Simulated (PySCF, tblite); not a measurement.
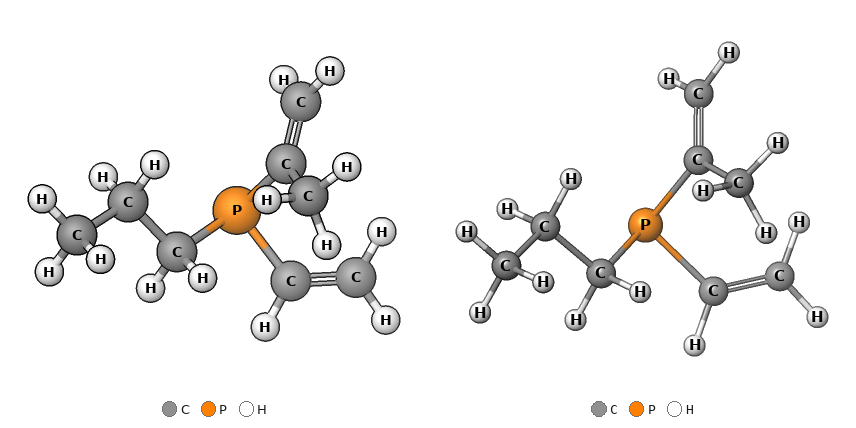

Two views of one molecule.

The computed structure is the end point of a GFN2-xTB optimisation. A GFN2-xTB frequency run at this geometry shows a minimum.

Describe the molecule.

The molecule is C8H15P. As SMILES it reads `C=CP(CCC)C(=C)C`. It has no ring. Among its groups: alkene. The point group is C1. Coordination: 4 C trigonal planar; 1 P trigonal pyramidal; 4 C tetrahedral.

The parts below concern this one geometry. Atoms keep their numbers from picture to picture.

**Geometry**

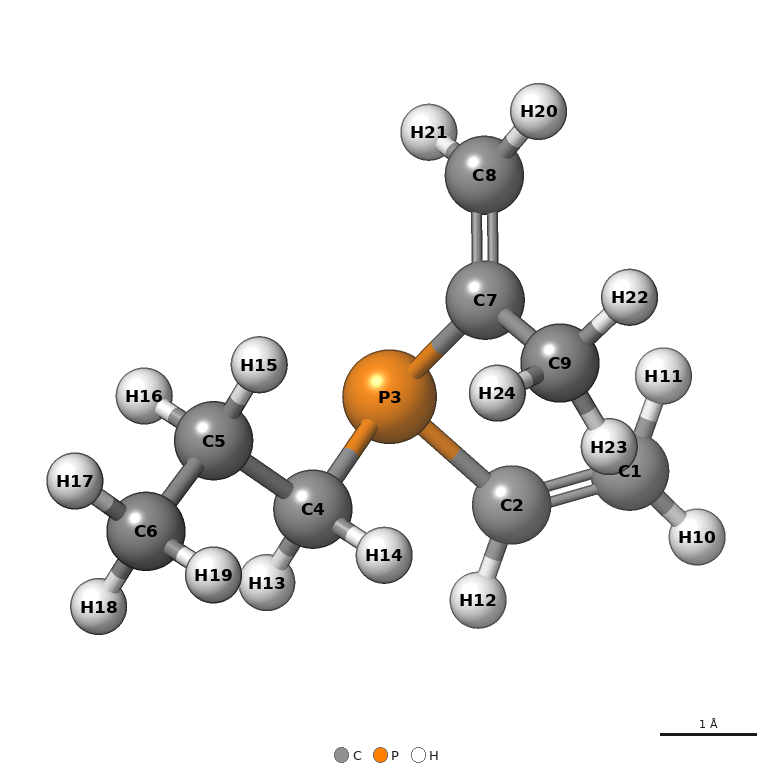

Numbered structure. A GFN2-xTB frequency run at this geometry shows a minimum.

List the bonds and their lengths. Leave out bonds to hydrogen.

```tsv
bond	length (Å)	order
C1–C2	1.324	double
C2–P3	1.820	single
P3–C4	1.866	single
P3–C7	1.842	single
C4–C5	1.525	single
C5–C6	1.524	single
C7–C8	1.326	double
C7–C9	1.498	single
```

**Electronic properties**

A GFN2-xTB frequency run at this geometry shows a minimum. Level of theory: PBE0/pcSseg-1, gas phase (PySCF 2.14.0).

**Estimate the dipole moment.**

1.41 D.

**Estimate the HOMO energy (Kohn–Sham orbital).**

−6.36 eV.

**Give the HOMO–LUMO gap at this level.**

6.27 eV.

**Charges**

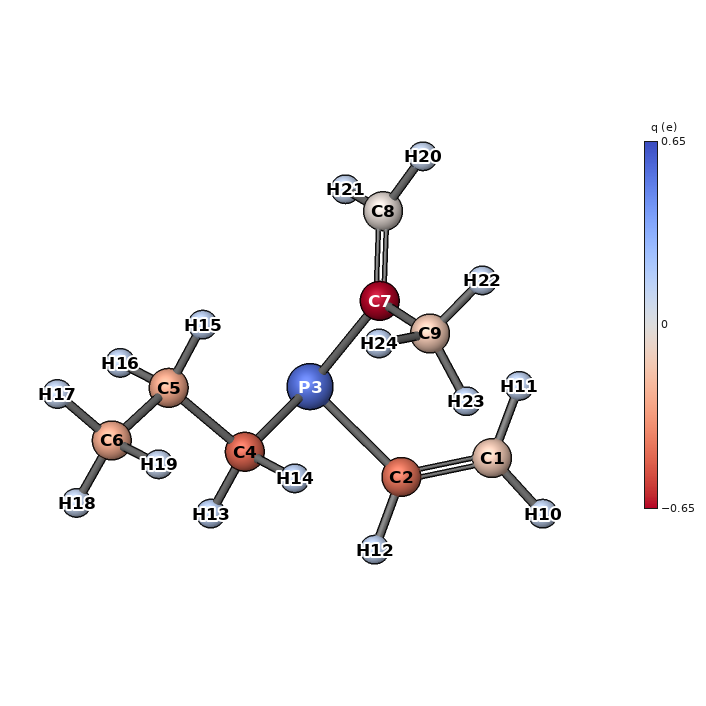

Atoms are coloured by their Mulliken charges. A GFN2-xTB frequency run at this geometry shows a minimum. Level of theory: PBE0/pcSseg-1, gas phase (PySCF 2.14.0).

List the Mulliken charges.

```json
{"atom": "C1", "value (e)": "−0.14"}
{"atom": "C2", "value (e)": "−0.43"}
{"atom": "P3", "value (e)": "0.54"}
{"atom": "C4", "value (e)": "−0.47"}
{"atom": "C5", "value (e)": "−0.27"}
{"atom": "C6", "value (e)": "−0.26"}
{"atom": "C7", "value (e)": "−0.65"}
{"atom": "C8", "value (e)": "−0.03"}
{"atom": "C9", "value (e)": "−0.14"}
{"atom": "H10", "value (e)": "0.12"}
{"atom": "H11", "value (e)": "0.12"}
{"atom": "H12", "value (e)": "0.13"}
{"atom": "H13", "value (e)": "0.14"}
{"atom": "H14", "value (e)": "0.14"}
{"atom": "H15", "value (e)": "0.13"}
{"atom": "H16", "value (e)": "0.13"}
{"atom": "H17", "value (e)": "0.12"}
{"atom": "H18", "value (e)": "0.11"}
{"atom": "H19", "value (e)": "0.11"}
{"atom": "H20", "value (e)": "0.10"}
{"atom": "H21", "value (e)": "0.11"}
{"atom": "H22", "value (e)": "0.12"}
{"atom": "H23", "value (e)": "0.13"}
{"atom": "H24", "value (e)": "0.13"}
```

**NMR shielding**

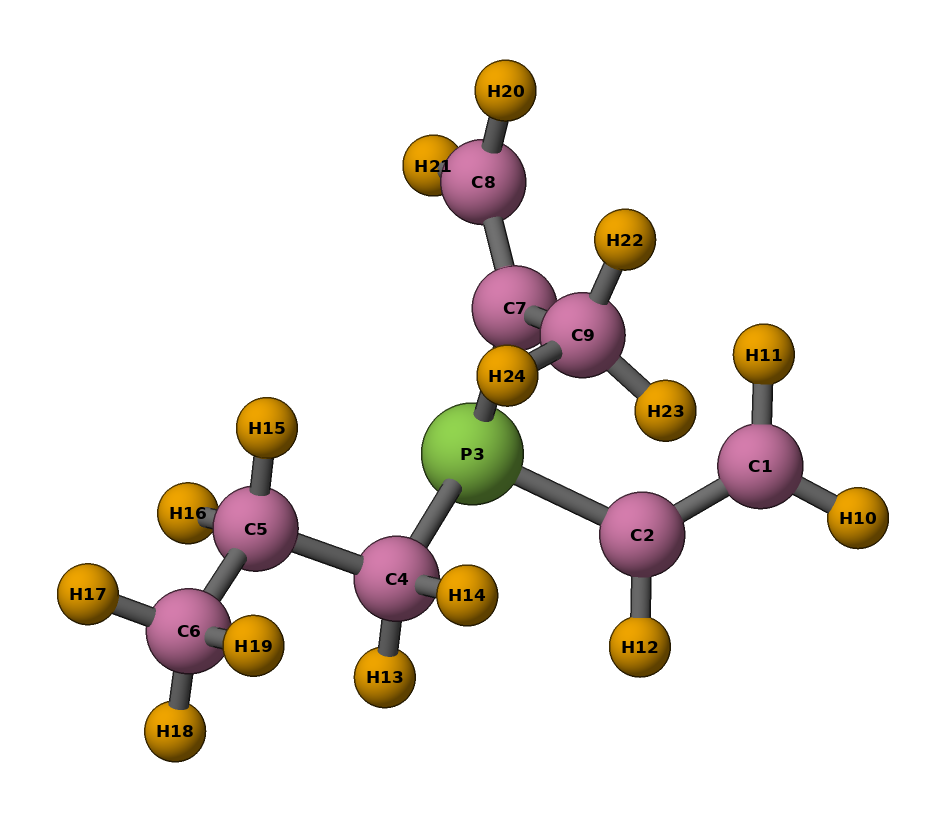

A GFN2-xTB frequency run at this geometry shows a minimum. Level of theory: GIAO PBE0/pcSseg-1 NMR shielding, non-relativistic, gas phase (PySCF 2.14.0). Principal shieldings σ11 ≤ σ22 ≤ σ33, span Ω = σ33 − σ11, skew κ = 3(σiso − σ22)/Ω.

Give the shielding tensors of the P atoms.

```tsv
atom	σ11	σ22	σ33	σiso	Ω	κ
P3	296.1	345.6	373.0	338.2	76.9	−0.29
```

Shieldings and span in ppm.

Mulliken values depend strongly on the basis set and can even reverse the polarity of a bond. The geometry is semi-empirical. Around P such bond lengths and angles can be off by a tenth of an ångström or more and by several degrees, and values that hang on the shape move with them.

Wall times with 24 atoms in the input: PBE0/pcSseg-1 NMR shielding in PySCF, 56 s, on one thread of Arm Neoverse V2. The hosts were shared with other jobs, which can slow a run.
